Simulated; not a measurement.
Run report: CH₆GaN, molecular dynamics (part 1 of 3)

CH₆GaN, computed with RHF/def2-SVP.

It belongs to a series of runs on one base structure; here: dynamics from the highest image of the converged band. Figures and captions count atoms from 1; the log counts them from 0 in places.

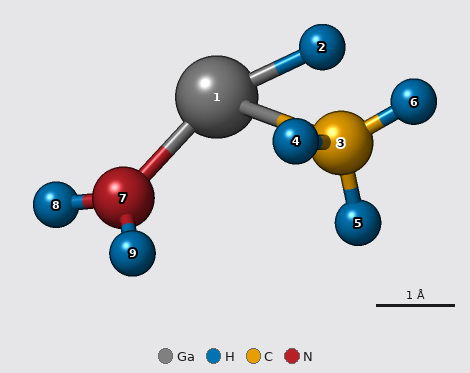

Figure 1. The starting structure (ball-and-stick view, seen at a tilt; atoms are numbered from 1 in the order of the input). Sticks mark near contacts. Bond lengths as drawn: C–Ga 2.31 Å, C–H 1.09 Å, Ga–H 1.54 Å, Ga–N 1.80 Å and H–N 1.00 Å.

**Input file**
```yaml
crystal:
  periodic: [false, false, false]
  atoms:
    - { symbol: Ga, position_ang: [-0.378703, -0.092988, 0.827916] }
    - { symbol: H, position_ang: [0.933444, 0.01917, 1.633312] }
    - { symbol: C, position_ang: [1.812575, 0.117192, 0.121101] }
    - { symbol: H, position_ang: [1.918719, -0.772096, -0.508094] }
    - { symbol: H, position_ang: [1.752853, 1.024563, -0.488076] }
    - { symbol: H, position_ang: [2.673263, 0.189234, 0.78638] }
    - { symbol: "N", position_ang: [-1.189401, -0.149847, -0.779911] }
    - { symbol: H, position_ang: [-2.177734, -0.239768, -0.899459] }
    - { symbol: H, position_ang: [-0.707416, -0.09556, -1.655969] }
basis:
  gaussian: { orbitals: def2-SVP }
hamiltonian:
  xc: hf
md:
  timestep: 0.5
  n_steps: 200
  ensemble: nve
  temperature: 100.0
  initial_velocities: maxwell_boltzmann
  seed: 6975
```

Run on 1 thread of Arm Neoverse V1, 24 GiB of memory available, shared host.

Command:
```bash
dft run input.yaml --threads 1 --pin off --max-ram 2048MiB --backend cpu --events-out ev --progress --plain --runs-dir out
```

**The program's output**
```
Engine: dft, aarch64-unknown-linux-gnu
Functional definition: HF
  exchange = exact_x
  correlation = 0
990 factors; integrals over basis functions are off by at most 3.4e-4 eV
mean field evaluation 1: about -54925.0853 eV, gradient 3.9e1 eV
mean field evaluation 2: about -54925.1285 eV, gradient 3.9e1 eV
mean field evaluation 4: about -54929.1576 eV, gradient 3.1e0 eV
mean field evaluation 8: about -54929.2180 eV, gradient 9.5e-2 eV
mean field -54929.21806655 eV, -2018.6115315845 hartree, gradient 2.1e-5 eV, S^2 0.000000; 0 other end points of the search recorded, 0 dependent functions left out
the calculation of the forces begins
reference -54929.21806655 eV, -2018.6115315845 hartree; 25, 25 occupied and 65, 65 virtual orbitals, 990 factors
md step     0: t =     0.00 fs  T =   100.0 K  F+E_penalty+E_count = -54929.21806655 eV  E_kin = 0.090482 eV  conserved = -54929.12758455 eV  (36 SCF iters)
these checks for a lower state are left out or cut short: starts, cluster_reference, orbital_swaps, neighbouring_geometries, increment
990 factors; integrals over basis functions are off by at most 3.4e-4 eV
mean field evaluation 16: about -54929.2166 eV, gradient 1.2e-3 eV
mean field -54929.21656668 eV, -2018.6114764651 hartree, gradient 1.5e-5 eV, S^2 0.000000; 0 other end points of the search recorded, 0 dependent functions left out
the calculation of the forces begins
reference -54929.21656668 eV, -2018.6114764651 hartree; 25, 25 occupied and 65, 65 virtual orbitals, 990 factors
md step     1: t =     0.50 fs  T =    98.4 K  F+E_penalty+E_count = -54929.21656668 eV  E_kin = 0.089013 eV  conserved = -54929.12755355 eV  (29 SCF iters)
[... from here on the SCF iterations and repeated set-up lines of each step are left out, up to the last step ...]
md step     2: t =     1.00 fs  T =    94.0 K  F+E_penalty+E_count = -54929.21252415 eV  E_kin = 0.085043 eV  conserved = -54929.12748080 eV  (30 SCF iters)
md step     3: t =     1.50 fs  T =    88.1 K  F+E_penalty+E_count = -54929.20706704 eV  E_kin = 0.079672 eV  conserved = -54929.12739499 eV  (30 SCF iters)
md step     4: t =     2.00 fs  T =    82.0 K  F+E_penalty+E_count = -54929.20153807 eV  E_kin = 0.074213 eV  conserved = -54929.12732467 eV  (28 SCF iters)
md step     5: t =     2.50 fs  T =    77.1 K  F+E_penalty+E_count = -54929.19704555 eV  E_kin = 0.069758 eV  conserved = -54929.12728760 eV  (27 SCF iters)
md step     6: t =     3.00 fs  T =    73.9 K  F+E_penalty+E_count = -54929.19418054 eV  E_kin = 0.066895 eV  conserved = -54929.12728561 eV  (27 SCF iters)
md step     7: t =     3.50 fs  T =    72.6 K  F+E_penalty+E_count = -54929.19299087 eV  E_kin = 0.065688 eV  conserved = -54929.12730331 eV  (29 SCF iters)
md step     8: t =     4.00 fs  T =    72.8 K  F+E_penalty+E_count = -54929.19322252 eV  E_kin = 0.065909 eV  conserved = -54929.12731392 eV  (29 SCF iters)
md step     9: t =     4.50 fs  T =    74.6 K  F+E_penalty+E_count = -54929.19474389 eV  E_kin = 0.067456 eV  conserved = -54929.12728839 eV  (29 SCF iters)
md step    10: t =     5.00 fs  T =    78.2 K  F+E_penalty+E_count = -54929.19799401 eV  E_kin = 0.070785 eV  conserved = -54929.12720894 eV  (29 SCF iters)
md step    11: t =     5.50 fs  T =    85.3 K  F+E_penalty+E_count = -54929.20425056 eV  E_kin = 0.077172 eV  conserved = -54929.12707853 eV  (28 SCF iters)
md step    12: t =     6.00 fs  T =    98.0 K  F+E_penalty+E_count = -54929.21557835 eV  E_kin = 0.088660 eV  conserved = -54929.12691847 eV  (28 SCF iters)
md step    13: t =     6.50 fs  T =   119.1 K  F+E_penalty+E_count = -54929.23450319 eV  E_kin = 0.107751 eV  conserved = -54929.12675231 eV  (29 SCF iters)
md step    14: t =     7.00 fs  T =   151.5 K  F+E_penalty+E_count = -54929.26367164 eV  E_kin = 0.137090 eV  conserved = -54929.12658159 eV  (29 SCF iters)
md step    15: t =     7.50 fs  T =   198.3 K  F+E_penalty+E_count = -54929.30584463 eV  E_kin = 0.179469 eV  conserved = -54929.12637539 eV  (35 SCF iters)
md step    16: t =     8.00 fs  T =   263.4 K  F+E_penalty+E_count = -54929.36439236 eV  E_kin = 0.238311 eV  conserved = -54929.12608150 eV  (35 SCF iters)
md step    17: t =     8.50 fs  T =   352.0 K  F+E_penalty+E_count = -54929.44412441 eV  E_kin = 0.318465 eV  conserved = -54929.12565954 eV  (34 SCF iters)
md step    18: t =     9.00 fs  T =   471.7 K  F+E_penalty+E_count = -54929.55197481 eV  E_kin = 0.426848 eV  conserved = -54929.12512703 eV  (35 SCF iters)
md step    19: t =     9.50 fs  T =   632.4 K  F+E_penalty+E_count = -54929.69685278 eV  E_kin = 0.572227 eV  conserved = -54929.12462588 eV  (34 SCF iters)
md step    20: t =    10.00 fs  T =   843.5 K  F+E_penalty+E_count = -54929.88769481 eV  E_kin = 0.763172 eV  conserved = -54929.12452323 eV  (34 SCF iters)
md step    21: t =    10.50 fs  T =  1108.2 K  F+E_penalty+E_count = -54930.12828425 eV  E_kin = 1.002739 eV  conserved = -54929.12554479 eV  (34 SCF iters)
md step    22: t =    11.00 fs  T =  1412.5 K  F+E_penalty+E_count = -54930.40699465 eV  E_kin = 1.278100 eV  conserved = -54929.12889421 eV  (34 SCF iters)
md step    23: t =    11.50 fs  T =  1706.6 K  F+E_penalty+E_count = -54930.68027624 eV  E_kin = 1.544181 eV  conserved = -54929.13609525 eV  (37 SCF iters)
md step    24: t =    12.00 fs  T =  1885.8 K  F+E_penalty+E_count = -54930.85396424 eV  E_kin = 1.706315 eV  conserved = -54929.14764909 eV  (33 SCF iters)
md step    25: t =    12.50 fs  T =  1799.3 K  F+E_penalty+E_count = -54930.78644532 eV  E_kin = 1.628051 eV  conserved = -54929.15839471 eV  (33 SCF iters)
md step    26: t =    13.00 fs  T =  1359.9 K  F+E_penalty+E_count = -54930.38206415 eV  E_kin = 1.230445 eV  conserved = -54929.15161915 eV  (33 SCF iters)
md step    27: t =    13.50 fs  T =   782.9 K  F+E_penalty+E_count = -54929.82537814 eV  E_kin = 0.708383 eV  conserved = -54929.11699516 eV  (32 SCF iters)
md step    28: t =    14.00 fs  T =   607.6 K  F+E_penalty+E_count = -54929.64750296 eV  E_kin = 0.549750 eV  conserved = -54929.09775248 eV  (32 SCF iters)
md step    29: t =    14.50 fs  T =  1086.6 K  F+E_penalty+E_count = -54930.11131576 eV  E_kin = 0.983155 eV  conserved = -54929.12816066 eV  (33 SCF iters)
md step    30: t =    15.00 fs  T =  1808.7 K  F+E_penalty+E_count = -54930.79343082 eV  E_kin = 1.636576 eV  conserved = -54929.15685527 eV  (32 SCF iters)
md step    31: t =    15.50 fs  T =  2285.2 K  F+E_penalty+E_count = -54931.22459607 eV  E_kin = 2.067698 eV  conserved = -54929.15689804 eV  (33 SCF iters)
md step    32: t =    16.00 fs  T =  2404.4 K  F+E_penalty+E_count = -54931.32076312 eV  E_kin = 2.175540 eV  conserved = -54929.14522321 eV  (33 SCF iters)
md step    33: t =    16.50 fs  T =  2287.2 K  F+E_penalty+E_count = -54931.20481278 eV  E_kin = 2.069491 eV  conserved = -54929.13532176 eV  (33 SCF iters)
md step    34: t =    17.00 fs  T =  2071.8 K  F+E_penalty+E_count = -54931.00444098 eV  E_kin = 1.874608 eV  conserved = -54929.12983293 eV  (32 SCF iters)
md step    35: t =    17.50 fs  T =  1843.6 K  F+E_penalty+E_count = -54930.79556861 eV  E_kin = 1.668113 eV  conserved = -54929.12745557 eV  (32 SCF iters)
md step    36: t =    18.00 fs  T =  1642.1 K  F+E_penalty+E_count = -54930.61240912 eV  E_kin = 1.485791 eV  conserved = -54929.12661847 eV  (33 SCF iters)
md step    37: t =    18.50 fs  T =  1482.3 K  F+E_penalty+E_count = -54930.46749299 eV  E_kin = 1.341174 eV  conserved = -54929.12631862 eV  (33 SCF iters)
md step    38: t =    19.00 fs  T =  1369.9 K  F+E_penalty+E_count = -54930.36560947 eV  E_kin = 1.239534 eV  conserved = -54929.12607528 eV  (34 SCF iters)
md step    39: t =    19.50 fs  T =  1309.7 K  F+E_penalty+E_count = -54930.31074972 eV  E_kin = 1.185010 eV  conserved = -54929.12574020 eV  (35 SCF iters)
md step    40: t =    20.00 fs  T =  1307.4 K  F+E_penalty+E_count = -54930.30830060 eV  E_kin = 1.182960 eV  conserved = -54929.12534104 eV  (34 SCF iters)
md step    41: t =    20.50 fs  T =  1370.1 K  F+E_penalty+E_count = -54930.36464171 eV  E_kin = 1.239660 eV  conserved = -54929.12498170 eV  (34 SCF iters)
md step    42: t =    21.00 fs  T =  1503.9 K  F+E_penalty+E_count = -54930.48558344 eV  E_kin = 1.360784 eV  conserved = -54929.12479957 eV  (34 SCF iters)
md step    43: t =    21.50 fs  T =  1712.3 K  F+E_penalty+E_count = -54930.67429543 eV  E_kin = 1.549319 eV  conserved = -54929.12497612 eV  (34 SCF iters)
md step    44: t =    22.00 fs  T =  1992.4 K  F+E_penalty+E_count = -54930.92858109 eV  E_kin = 1.802773 eV  conserved = -54929.12580779 eV  (32 SCF iters)
md step    45: t =    22.50 fs  T =  2330.5 K  F+E_penalty+E_count = -54931.23654306 eV  E_kin = 2.108719 eV  conserved = -54929.12782418 eV  (32 SCF iters)
md step    46: t =    23.00 fs  T =  2693.6 K  F+E_penalty+E_count = -54931.56913049 eV  E_kin = 2.437245 eV  conserved = -54929.13188537 eV  (37 SCF iters)
md step    47: t =    23.50 fs  T =  3017.1 K  F+E_penalty+E_count = -54931.86884735 eV  E_kin = 2.729913 eV  conserved = -54929.13893465 eV  (32 SCF iters)
md step    48: t =    24.00 fs  T =  3195.8 K  F+E_penalty+E_count = -54932.04003991 eV  E_kin = 2.891625 eV  conserved = -54929.14841497 eV  (32 SCF iters)
md step    49: t =    24.50 fs  T =  3108.1 K  F+E_penalty+E_count = -54931.96640565 eV  E_kin = 2.812293 eV  conserved = -54929.15411289 eV  (32 SCF iters)
md step    50: t =    25.00 fs  T =  2728.0 K  F+E_penalty+E_count = -54931.61080826 eV  E_kin = 2.468336 eV  conserved = -54929.14247238 eV  (32 SCF iters)
md step    51: t =    25.50 fs  T =  2294.1 K  F+E_penalty+E_count = -54931.18934028 eV  E_kin = 2.075737 eV  conserved = -54929.11360328 eV  (32 SCF iters)
md step    52: t =    26.00 fs  T =  2220.9 K  F+E_penalty+E_count = -54931.11507640 eV  E_kin = 2.009538 eV  conserved = -54929.10553823 eV  (32 SCF iters)
md step    53: t =    26.50 fs  T =  2612.7 K  F+E_penalty+E_count = -54931.49551505 eV  E_kin = 2.364062 eV  conserved = -54929.13145341 eV  (32 SCF iters)
md step    54: t =    27.00 fs  T =  3119.7 K  F+E_penalty+E_count = -54931.97426507 eV  E_kin = 2.822744 eV  conserved = -54929.15152068 eV  (32 SCF iters)
md step    55: t =    27.50 fs  T =  3401.8 K  F+E_penalty+E_count = -54932.22897221 eV  E_kin = 3.077979 eV  conserved = -54929.15099280 eV  (31 SCF iters)
md step    56: t =    28.00 fs  T =  3397.0 K  F+E_penalty+E_count = -54932.21603770 eV  E_kin = 3.073668 eV  conserved = -54929.14236974 eV  (31 SCF iters)
md step    57: t =    28.50 fs  T =  3201.5 K  F+E_penalty+E_count = -54932.03162024 eV  E_kin = 2.896793 eV  conserved = -54929.13482715 eV  (32 SCF iters)
md step    58: t =    29.00 fs  T =  2923.5 K  F+E_penalty+E_count = -54931.77545978 eV  E_kin = 2.645262 eV  conserved = -54929.13019761 eV  (33 SCF iters)
md step    59: t =    29.50 fs  T =  2636.2 K  F+E_penalty+E_count = -54931.51298549 eV  E_kin = 2.385297 eV  conserved = -54929.12768894 eV  (33 SCF iters)
md step    60: t =    30.00 fs  T =  2381.4 K  F+E_penalty+E_count = -54931.28112997 eV  E_kin = 2.154767 eV  conserved = -54929.12636270 eV  (32 SCF iters)
md step    61: t =    30.50 fs  T =  2182.2 K  F+E_penalty+E_count = -54931.10015211 eV  E_kin = 1.974519 eV  conserved = -54929.12563307 eV  (33 SCF iters)
md step    62: t =    31.00 fs  T =  2051.8 K  F+E_penalty+E_count = -54930.98171358 eV  E_kin = 1.856531 eV  conserved = -54929.12518269 eV  (33 SCF iters)
md step    63: t =    31.50 fs  T =  1998.7 K  F+E_penalty+E_count = -54930.93334815 eV  E_kin = 1.808487 eV  conserved = -54929.12486068 eV  (34 SCF iters)
md step    64: t =    32.00 fs  T =  2029.0 K  F+E_penalty+E_count = -54930.96053016 eV  E_kin = 1.835885 eV  conserved = -54929.12464486 eV  (33 SCF iters)
md step    65: t =    32.50 fs  T =  2146.5 K  F+E_penalty+E_count = -54931.06685652 eV  E_kin = 1.942226 eV  conserved = -54929.12463024 eV  (33 SCF iters)
md step    66: t =    33.00 fs  T =  2351.3 K  F+E_penalty+E_count = -54931.25253805 eV  E_kin = 2.127520 eV  conserved = -54929.12501844 eV  (33 SCF iters)
md step    67: t =    33.50 fs  T =  2636.1 K  F+E_penalty+E_count = -54931.51136667 eV  E_kin = 2.385234 eV  conserved = -54929.12613225 eV  (33 SCF iters)
md step    68: t =    34.00 fs  T =  2981.3 K  F+E_penalty+E_count = -54931.82602123 eV  E_kin = 2.697542 eV  conserved = -54929.12847916 eV  (33 SCF iters)
md step    69: t =    34.50 fs  T =  3346.7 K  F+E_penalty+E_count = -54932.16100106 eV  E_kin = 3.028166 eV  conserved = -54929.13283546 eV  (37 SCF iters)
md step    70: t =    35.00 fs  T =  3661.1 K  F+E_penalty+E_count = -54932.45268533 eV  E_kin = 3.312616 eV  conserved = -54929.14006907 eV  (32 SCF iters)
md step    71: t =    35.50 fs  T =  3814.2 K  F+E_penalty+E_count = -54932.60095378 eV  E_kin = 3.451184 eV  conserved = -54929.14976997 eV  (32 SCF iters)
md step    72: t =    36.00 fs  T =  3679.3 K  F+E_penalty+E_count = -54932.48537311 eV  E_kin = 3.329098 eV  conserved = -54929.15627520 eV  (32 SCF iters)
md step    73: t =    36.50 fs  T =  3221.1 K  F+E_penalty+E_count = -54932.06044256 eV  E_kin = 2.914508 eV  conserved = -54929.14593440 eV  (32 SCF iters)
md step    74: t =    37.00 fs  T =  2677.2 K  F+E_penalty+E_count = -54931.53804191 eV  E_kin = 2.422400 eV  conserved = -54929.11564224 eV  (33 SCF iters)
md step    75: t =    37.50 fs  T =  2506.6 K  F+E_penalty+E_count = -54931.37066148 eV  E_kin = 2.267987 eV  conserved = -54929.10267468 eV  (32 SCF iters)
md step    76: t =    38.00 fs  T =  2882.5 K  F+E_penalty+E_count = -54931.73624309 eV  E_kin = 2.608121 eV  conserved = -54929.12812171 eV  (33 SCF iters)
md step    77: t =    38.50 fs  T =  3455.6 K  F+E_penalty+E_count = -54932.27866475 eV  E_kin = 3.126739 eV  conserved = -54929.15192603 eV  (33 SCF iters)
md step    78: t =    39.00 fs  T =  3823.7 K  F+E_penalty+E_count = -54932.61330736 eV  E_kin = 3.459748 eV  conserved = -54929.15355912 eV  (33 SCF iters)
md step    79: t =    39.50 fs  T =  3878.2 K  F+E_penalty+E_count = -54932.65396257 eV  E_kin = 3.509100 eV  conserved = -54929.14486280 eV  (33 SCF iters)
md step    80: t =    40.00 fs  T =  3706.8 K  F+E_penalty+E_count = -54932.49043004 eV  E_kin = 3.353953 eV  conserved = -54929.13647670 eV  (33 SCF iters)
md step    81: t =    40.50 fs  T =  3426.7 K  F+E_penalty+E_count = -54932.23174911 eV  E_kin = 3.100574 eV  conserved = -54929.13117556 eV  (33 SCF iters)
md step    82: t =    41.00 fs  T =  3121.2 K  F+E_penalty+E_count = -54931.95250515 eV  E_kin = 2.824097 eV  conserved = -54929.12840805 eV  (33 SCF iters)
md step    83: t =    41.50 fs  T =  2836.6 K  F+E_penalty+E_count = -54931.69364575 eV  E_kin = 2.566580 eV  conserved = -54929.12706583 eV  (33 SCF iters)
md step    84: t =    42.00 fs  T =  2596.9 K  F+E_penalty+E_count = -54931.47601953 eV  E_kin = 2.349708 eV  conserved = -54929.12631138 eV  (34 SCF iters)
md step    85: t =    42.50 fs  T =  2416.1 K  F+E_penalty+E_count = -54931.31183602 eV  E_kin = 2.186116 eV  conserved = -54929.12572041 eV  (34 SCF iters)
md step    86: t =    43.00 fs  T =  2304.9 K  F+E_penalty+E_count = -54931.21072766 eV  E_kin = 2.085533 eV  conserved = -54929.12519416 eV  (33 SCF iters)
md step    87: t =    43.50 fs  T =  2272.7 K  F+E_penalty+E_count = -54931.18118678 eV  E_kin = 2.056380 eV  conserved = -54929.12480726 eV  (34 SCF iters)
md step    88: t =    44.00 fs  T =  2326.1 K  F+E_penalty+E_count = -54931.22942806 eV  E_kin = 2.104740 eV  conserved = -54929.12468773 eV  (34 SCF iters)
md step    89: t =    44.50 fs  T =  2467.3 K  F+E_penalty+E_count = -54931.35743364 eV  E_kin = 2.232469 eV  conserved = -54929.12496414 eV  (33 SCF iters)
md step    90: t =    45.00 fs  T =  2691.4 K  F+E_penalty+E_count = -54931.56102078 eV  E_kin = 2.435245 eV  conserved = -54929.12577599 eV  (34 SCF iters)
```

Run time: the run behind this (9 atoms in its input) took 5.4 min (wall time) on one thread of Arm Neoverse V1. The machine was shared, so the time is rough. The program was a development build.
